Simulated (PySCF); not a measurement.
C$_{5}$H$_{9}$NOSi

Input file:

```
{"job": {"kind": "uv", "xc": "B3LYP", "basis": "def2-SVPD", "nstates": 8, "ntriplets": 3}, "charge": 0, "multiplicity": 1}
C      2.238357     0.570933     0.185253
O      1.332810    -0.161050    -0.609927
C      0.464017    -0.945795     0.128199
C     -0.790057    -1.394783    -0.524947
C     -0.866183    -0.354379     0.578036
Si    -1.311501     1.429280     0.099443
C     -1.346018    -0.782812     1.834911
N     -1.728474    -1.103358     2.867696
H      1.711318     1.252688     0.862187
H      2.871045    -0.100415     0.777100
H      2.857071     1.143685    -0.501878
H      0.960468    -1.624155     0.823398
H     -0.969033    -1.050970    -1.532022
H     -1.149455    -2.392987    -0.319869
H     -1.003208     2.281755     1.248978
H     -0.535120     1.803470    -1.076734
H     -2.743035     1.440924    -0.200272
```

Run with:

```sh
OMP_NUM_THREADS=1 python probes_run.py task.json out
```

Geometry: GFN2-xTB.

The calculation used B3LYP/def2-SVPD, SCF density, gas phase in PySCF 2.14.0.

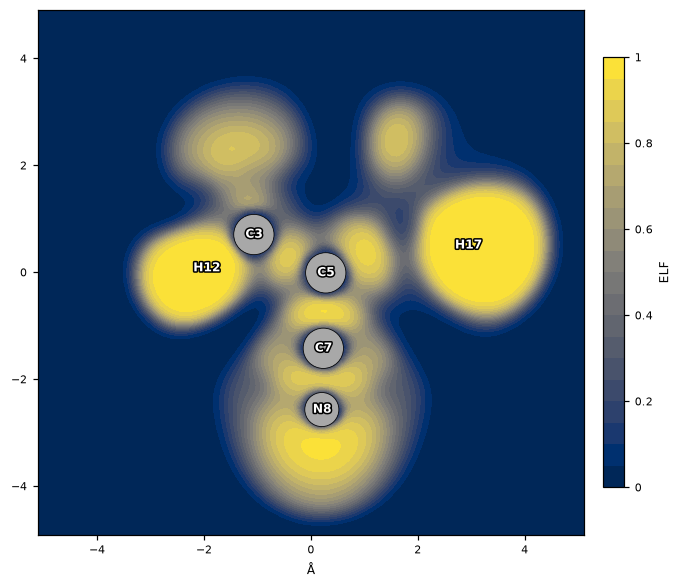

Figure 1. Electron localisation function on the plane of atoms C3, C5 and C7. Grey discs cover the atomic cores.

Q: What does the map show?

A: Atoms in the plane: C, N and H. C–N (1.15 Å): the ELF peaks at about 0.85 between the atoms (a multiple bond). C–C (1.41 Å): the ELF peaks at about 0.95 between the atoms, as expected for a covalent bond. C–H (1.09 Å): the ELF climbs to about 1 towards the hydrogen, as it does in any bond to H; an ordinary covalent bond to hydrogen. C–C (1.52 Å): the ELF peaks at about 0.85 between the atoms, as expected for a covalent bond. The ELF also peaks beside N8 and O2, away from the bonds: lone-pair regions.

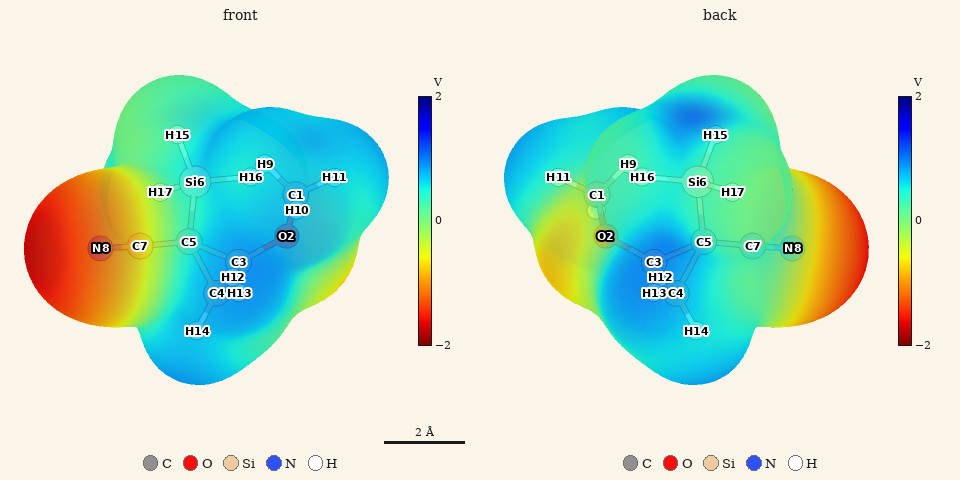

Figure 2. The electrostatic potential painted on the density surface at 0.001 e/bohr³, seen from the front and from behind; red is negative and blue positive.

Q: Describe the electrostatic potential map.

A: The most negative region (about −1.7 V) lies over N8, the most positive (about +1.0 V) over Si6 and H13. N8 is a likely acceptor of a hydrogen bond.

Q: How polar is the molecule by this calculation?

A: Its dipole moment is 3.69 D.

Run time: the TDDFT B3LYP/def2-SVPD run behind this (17 atoms in its input) took 56 s (wall time) on one thread of Arm Neoverse V1, with a peak memory of 0.9 GiB. The host was shared, so the time is rough.
